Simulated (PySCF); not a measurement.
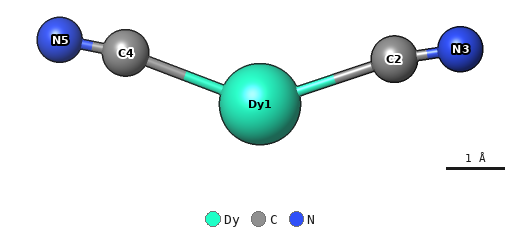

The structure as given in the input (ball-and-stick view, seen at a tilt; atoms are numbered from 1 in the order of the input). Sticks mark near contacts. Bond lengths as drawn: C–Dy 2.50 Å and C–N 1.17 Å.

## Single-point calculation of C2DyN2

- system: C2DyN2 (Dy(CN)2)
- method: RKS B3LYP, Dy lcecp-0-SVP with ECP56, C def2-SVP, N def2-SVP; non-relativistic Hamiltonian with a scalar-relativistic core potential; density fitting (PySCF 2.14.0)

It belongs to a series of runs on one base structure; here: finer grid at the relaxed geometry.

### Output
```
init E= -216.50952529699
  HOMO = -0.293697517939322  LUMO = -0.108705682141897  gap/eV = 5.03388
cycle= 1 E= -216.509525286587  delta_E= 1.04e-08  |g|= 0.000232  |ddm|= 0.000223
  HOMO = -0.293700514459792  LUMO = -0.108702068357434  gap/eV = 5.03406
cycle= 2 E= -216.509525210815  delta_E= 7.58e-08  |g|= 0.000624  |ddm|= 0.000568
  HOMO = -0.293698590196626  LUMO = -0.108704496493091  gap/eV = 5.03395
cycle= 3 E= -216.509525298781  delta_E= -8.8e-08  |g|= 3.01e-06  |ddm|= 0.000414
  HOMO = -0.29369846886126  LUMO = -0.108704477262069  gap/eV = 5.03394
cycle= 4 E= -216.509525298783  delta_E= -2.16e-12  |g|= 1.67e-06  |ddm|= 3.18e-06
  HOMO = -0.293698346336733  LUMO = -0.108704620163429  gap/eV = 5.03394
Extra cycle  E= -216.509525298779  delta_E= 4.15e-12  |g|= 4.55e-06  |ddm|= 4.23e-06
converged SCF energy = -216.509525298779
```

This output came from the following input.

### Input
```python
mol = gto.M(atom='''
Dy    -0.63535    -0.16269     0.00000
C      0.21392     0.05478     2.34453
N      0.41704     0.10679     3.49451
C      0.21392     0.05478    -2.34453
N      0.41704     0.10679    -3.49451''',
    basis={'Dy': 'lcecp-0-SVP', 'C': 'def2-SVP', 'N': 'def2-SVP'},
    ecp={'Dy': 'lcecp-0-SVP'},
    charge=0, spin=0)
mf = dft.RKS(mol, xc='B3LYP')
mf.grids.atom_grid = (75, 302)  # f atoms: at least (60, 302), unpruned
mf = mf.density_fit()  # Dy AutoAux, C def2-universal-JKFIT, N def2-universal-JKFIT
mf.conv_tol = 1e-09; mf.max_cycle = 55
mf.kernel(dm0)
```

The script is an equivalent of the set-up of the self-consistent field. The run itself was carried out by a driver, which started from the orbitals of the step before it where there was one and computed the further properties.

Launched with:
```bash
OMP_NUM_THREADS=2 python <driver script>
```

### Summary

```csv
quantity,value
outcome,converged
total energy,−216.509525 hartree
HOMO,−7.99 eV
LUMO,−2.96 eV
largest force (length of the vector),0.022 eV/Å
dipole moment,6.42 D
hardware,"2 threads of Arm Neoverse V1, 24 GiB of memory available, shared host"
wall time,8.5 s (CPU time 17 s)
peak memory,1.2 GiB
```
